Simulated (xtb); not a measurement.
# Geometry relaxation of C2H5B2N (part 1 of 4)

The run: geometry relaxation of C2H5B2N, SMILES C#CBBN. Method and program: GFN2-xTB, GBSA solvent ch2cl2 (xtb 6.7.1).

Some settings of this run were made unusual or wrong on purpose.

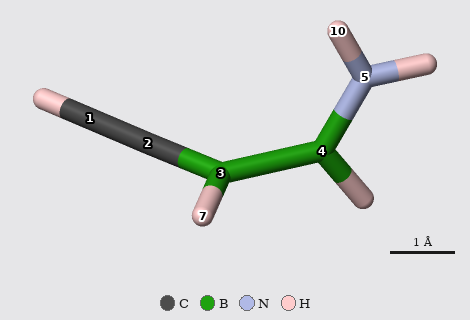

**Figure 1.** The structure as given in the input (stick view, seen at a tilt; atoms are numbered from 1 in the order of the input). Bond lengths as drawn: B–B 1.66 Å, B–C 1.50 Å, B–H 1.18 Å, B–N 1.39 Å, C–C 1.21 Å, C–H 0.95 Å and H–N 1.01 Å.

### Input file (coord)
```
$coord
     -0.687410554546      2.315787556136      4.812505050348  c
      0.206278724312      0.993281625078      3.181331254094  c
      1.301393910794     -0.632336376370      1.129995751290  b
     -0.373640428813     -1.429895287268     -1.399988481620  b
     -0.496567113220     -0.012260543097     -3.598741519406  n
     -1.388400681024      3.352619809482      6.092949457325  h
      3.380961921899     -1.350999221565      1.474889666296  h
     -1.552791736057     -3.330808590552     -1.429298133813  h
     -1.497555041434     -0.512471048285     -5.138509263012  h
      0.406646385306      1.644046610615     -3.844519299175  h
$end
```

### File detailed.inp
```
$chrg 0
$spin 0
$opt
   hlow=0.05
   exact rf
$end
```

Machine: 1 thread of Intel Xeon (Sapphire Rapids), 64 GiB of memory available, shared host.

Launched with:
```bash
xtb coord -I detailed.inp --ALPB --ohess vtight --gfn 2 --gbsa ch2cl2 bar1M > out.txt 2> xtb.err
```

### What the program printed
```
* xtb version 6.7.1
   ID    Z sym.   atoms
    1    6 c      1, 2
    2    5 b      3, 4
    3    7 n      5
    4    1 h      6-10

           -------------------------------------------------
          |                Calculation Setup                |
           -------------------------------------------------

          program call               : xtb coord -I detailed.inp --ALPB --ohess vtight --gfn 2 --gbsa ch2cl2 bar1M
          coordinate file            : coord
          omp threads                :                     1

########################################################################
[WARNING] Please study the warnings concerning your input carefully
-1- prog_main_parseArguments: Unknown option '--ALPB' provided
########################################################################

           -------------------------------------------------
          |                 G F N 2 - x T B                 |
           -------------------------------------------------

      * Hamiltonian:
        H0-scaling (s, p, d)           1.850000    2.230000    2.230000
        zeta-weighting                 0.500000
      * Dispersion:
        s8                             2.700000
        a1                             0.520000
        a2                             5.000000
        s9                             5.000000
      * Repulsion:
        kExp                           1.500000    1.000000
        rExp                           1.000000
      * Coulomb:
        alpha                          2.000000
        third order                    shell-resolved
        anisotropic                    true
        a3                             3.000000
        a5                             4.000000
        cn-shift                       1.200000
        cn-exp                         4.000000
        max-rad                        5.000000

      * Solvation model:               GBSA
        Solvent                        ch2cl2
        Parameter file                 internal GFN2-xTB/GBSA
        Dielectric constant                8.9300E+00
        Reference state                gsolv [1 bar gas/1 M solution]
        Free energy shift                  7.4721E-03 Eh       4.6888E+00 kcal/mol
        Temperature                        2.9815E+02 K
        Density                            1.3300E+00 kg/L
        Solvent mass                       8.4930E+01 g/mol
        Interaction kernel             Still
        Born radius scaling (c1)           1.4917E+00
        Born radii integrator          GBOBC
        Born offset                        0.0000E+00 a0       0.0000E+00 AA
        H-bond correction              false
        Ion screening                  false
        Surface tension                    1.0000E-05 Eh       1.5569E+01 dyn/cm
        Grid points                               230 per atom

          ...................................................
          :                      SETUP                      :
          :.................................................:
          :  # basis functions                  25          :
          :  # atomic orbitals                  25          :
          :  # shells                           15          :
          :  # electrons                        24          :
          :  max. iterations                   250          :
          :  Hamiltonian                  GFN2-xTB          :
          :  restarted?                      false          :
          :  GBSA solvation                   true          :
          :  PC potential                    false          :
          :  electronic temp.          300.0000000     K    :
          :  accuracy                    1.0000000          :
          :  -> integral cutoff          0.2500000E+02      :
          :  -> integral neglect         0.1000000E-07      :
          :  -> SCF convergence          0.1000000E-05 Eh   :
          :  -> wf. convergence          0.1000000E-03 e    :
          :  Broyden damping             0.4000000          :
          :  net charge                          0          :
          :  unpaired electrons                  0          :
          ...................................................

 iter      E             dE          RMSdq      gap      omega  full diag
   1    -12.3243968 -0.123244E+02  0.109E+01    2.35       0.0  T
   2    -12.3902336 -0.658368E-01  0.691E+00    2.55       1.0  T
   3    -12.3915905 -0.135688E-02  0.165E+00    2.68       1.0  T
   4    -12.4004586 -0.886808E-02  0.805E-01    2.73       1.0  T
   5    -12.3994099  0.104866E-02  0.631E-01    2.70       1.0  T
   6    -12.4028226 -0.341271E-02  0.135E-01    2.73       1.0  T
   7    -12.4029566 -0.133993E-03  0.599E-02    2.74       1.0  T
   8    -12.4029755 -0.189259E-04  0.159E-02    2.73       2.0  T
   9    -12.4029763 -0.767879E-06  0.138E-02    2.73       2.3  T
  10    -12.4029777 -0.144223E-05  0.231E-03    2.73      13.7  T
  11    -12.4029777  0.102739E-07  0.134E-03    2.73      23.6  T
  12    -12.4029778 -0.177489E-07  0.476E-04    2.73      66.4  T
  13    -12.4029778 -0.144088E-08  0.303E-05    2.73    1043.8  T

   *** convergence criteria satisfied after 13 iterations ***

         #    Occupation            Energy/Eh            Energy/eV
      -------------------------------------------------------------
         1        2.0000           -0.5950746             -16.1928
       ...           ...                  ...                  ...
         6        2.0000           -0.4737278             -12.8908
         7        2.0000           -0.4335765             -11.7982
         8        2.0000           -0.4300305             -11.7017
         9        2.0000           -0.4148270             -11.2880
        10        2.0000           -0.4107931             -11.1782
        11        2.0000           -0.4034681             -10.9789
        12        2.0000           -0.3580502              -9.7430 (HOMO)
        13                         -0.2576852              -7.0120 (LUMO)
        14                         -0.1765667              -4.8046
        15                         -0.1408955              -3.8340
        16                         -0.0964223              -2.6238
        17                          0.0711871               1.9371
       ...                                ...                  ...
        25                          1.4695054              39.9873
      -------------------------------------------------------------
                  HL-Gap            0.1003650 Eh            2.7311 eV
             Fermi-level           -0.3078677 Eh           -8.3775 eV

 SCC (total)                   0 d,  0 h,  0 min,  0.004 sec
 SCC setup                      ...        0 min,  0.000 sec (  4.864%)
 Dispersion                     ...        0 min,  0.000 sec (  1.010%)
 classical contributions        ...        0 min,  0.000 sec (  0.320%)
 integral evaluation            ...        0 min,  0.001 sec ( 12.558%)
 iterations                     ...        0 min,  0.002 sec ( 53.073%)
 molecular gradient             ...        0 min,  0.001 sec ( 26.650%)
 printout                       ...        0 min,  0.000 sec (  1.370%)

         :::::::::::::::::::::::::::::::::::::::::::::::::::::
         ::                     SUMMARY                     ::
         :::::::::::::::::::::::::::::::::::::::::::::::::::::
         :: total energy             -12.136555753591 Eh    ::
         :: total w/o Gsasa/hb       -12.131661298644 Eh    ::
         :: gradient norm              0.154298299811 Eh/a0 ::
         :: HOMO-LUMO gap              2.731071749575 eV    ::
         ::.................................................::
         :: SCC energy               -12.402974047069 Eh    ::
         :: -> isotropic ES            0.042599945626 Eh    ::
         :: -> anisotropic ES          0.005509691797 Eh    ::
         :: -> anisotropic XC          0.008123737693 Eh    ::
         :: -> dispersion             -0.004362774613 Eh    ::
         :: -> Gsolv                  -0.005685281787 Eh    ::
         ::    -> Gelec               -0.000790826841 Eh    ::
         ::    -> Gsasa               -0.012366530456 Eh    ::
         ::    -> Ghb                  0.000000000000 Eh    ::
         ::    -> Gshift               0.007472075510 Eh    ::
         :: repulsion energy           0.266418293478 Eh    ::
         :: add. restraining           0.000000000000 Eh    ::
         :: total charge              -0.000000000000 e     ::
         :::::::::::::::::::::::::::::::::::::::::::::::::::::

      -----------------------------------------------------------
     |                   =====================                   |
     |                        A N C O P T                        |
     |                   =====================                   |
     |               Approximate Normal Coordinate               |
     |                Rational Function Optimizer                |
      -----------------------------------------------------------
      -----------------------------------------------------------
     |                   =====================                   |
     |                        A N C O P T                        |
     |                   =====================                   |
     |               Approximate Normal Coordinate               |
     |                Rational Function Optimizer                |
      -----------------------------------------------------------

          ...................................................
          :                      SETUP                      :
          :.................................................:
          :   optimization level         verytight          :
          :   max. optcycles                   200          :
          :   ANC micro-cycles                  20          :
          :   degrees of freedom                24          :
          :.................................................:
          :   RF solver                   davidson          :
          :   write xtbopt.log                true          :
          :   linear?                        false          :
          :   energy convergence         0.1000000E-06 Eh   :
          :   grad. convergence          0.2000000E-03 Eh/α :
          :   maxmium RF displ.          1.0000000          :
          :   Hlow (freq-cutoff)         0.5000000E-01      :
          :   Hmax (freq-cutoff)         5.0000000          :
          :   S6 in model hess.         20.0000000          :
          ...................................................

generating ANC from exact Hessian ...
Using Lindh-Hessian (1995)
 Shifting diagonal of input Hessian by    4.9518489416486622E-002
 Lowest  eigenvalues of input Hessian
    0.000000    0.000000    0.000000    0.000000    0.000000    0.000000
    0.050000    0.050340    0.051598    0.053787    0.056599    0.064597
    0.078466    0.081199    0.090555    0.110860    0.121401    0.163468
 Highest eigenvalues
    0.893920    0.984287    1.160082    1.566991    1.819829    2.617190

........................................................................
.............................. CYCLE    1 ..............................
........................................................................

 iter      E             dE          RMSdq      gap      omega  full diag
   1    -12.4029778 -0.124030E+02  0.159E-05    2.73       0.0  T
   2    -12.4029778 -0.927258E-12  0.969E-06    2.73    3263.5  T
   3    -12.4029778 -0.678568E-12  0.581E-06    2.73    5438.2  T
     SCC iter.                  ...        0 min,  0.001 sec
     gradient                   ...        0 min,  0.001 sec
 * total energy  :   -12.1365558 Eh     change       -0.3220535E-11 Eh
   gradient norm :     0.1542983 Eh/α   predicted     0.0000000E+00 (-100.00%)
   displ. norm   :     0.1374859 α      lambda       -0.1766290E-01
   maximum displ.:     0.0839258 α      in ANC's #21, #16, #17, ...

........................................................................
.............................. CYCLE    2 ..............................
........................................................................

 iter      E             dE          RMSdq      gap      omega  full diag
   1    -12.3910812 -0.123911E+02  0.237E-01    2.74       0.0  T
   2    -12.3910791  0.210353E-05  0.132E-01    2.73       1.0  T
   3    -12.3909582  0.120828E-03  0.131E-01    2.73       1.0  T
   4    -12.3910954 -0.137189E-03  0.114E-02    2.73       2.8  T
   5    -12.3910954  0.353736E-07  0.668E-03    2.73       4.7  T
   6    -12.3910956 -0.223831E-06  0.305E-03    2.73      10.4  T
   7    -12.3910956 -0.366187E-07  0.461E-04    2.73      68.6  T
   8    -12.3910956 -0.343118E-09  0.178E-04    2.73     177.5  T
     SCC iter.                  ...        0 min,  0.001 sec
     gradient                   ...        0 min,  0.001 sec
 * total energy  :   -12.1460048 Eh     change       -0.9449029E-02 Eh
   gradient norm :     0.0208488 Eh/α   predicted    -0.8998384E-02 (  -4.77%)
   displ. norm   :     0.0356579 α      lambda       -0.5056217E-03
   maximum displ.:     0.0152262 α      in ANC's #12, #16, #21, ...

........................................................................
.............................. CYCLE    3 ..............................
........................................................................

 iter      E             dE          RMSdq      gap      omega  full diag
   1    -12.3868064 -0.123868E+02  0.544E-02    2.73       0.0  T
   2    -12.3868064 -0.597238E-07  0.320E-02    2.73       1.0  T
   3    -12.3868014  0.497642E-05  0.258E-02    2.73       1.2  T
   4    -12.3868069 -0.550077E-05  0.257E-03    2.73      12.3  T
   5    -12.3868070 -0.546759E-07  0.169E-03    2.73      18.7  T
   6    -12.3868070 -0.893411E-08  0.467E-04    2.73      67.7  T
   7    -12.3868070 -0.127588E-08  0.184E-04    2.73     172.0  T
     SCC iter.                  ...        0 min,  0.001 sec
     gradient                   ...        0 min,  0.001 sec
 * total energy  :   -12.1463282 Eh     change       -0.3234079E-03 Eh
   gradient norm :     0.0070564 Eh/α   predicted    -0.2531339E-03 ( -21.73%)
   displ. norm   :     0.0182196 α      lambda       -0.6847004E-04
   maximum displ.:     0.0084423 α      in ANC's #12, #6, #9, ...

........................................................................
.............................. CYCLE    4 ..............................
........................................................................
```

The xtb run behind this (10 atoms in its input) took 0.23 s of wall time on one thread of Intel Xeon Platinum 8488C (Sapphire Rapids). The machine was shared, so the time is rough.
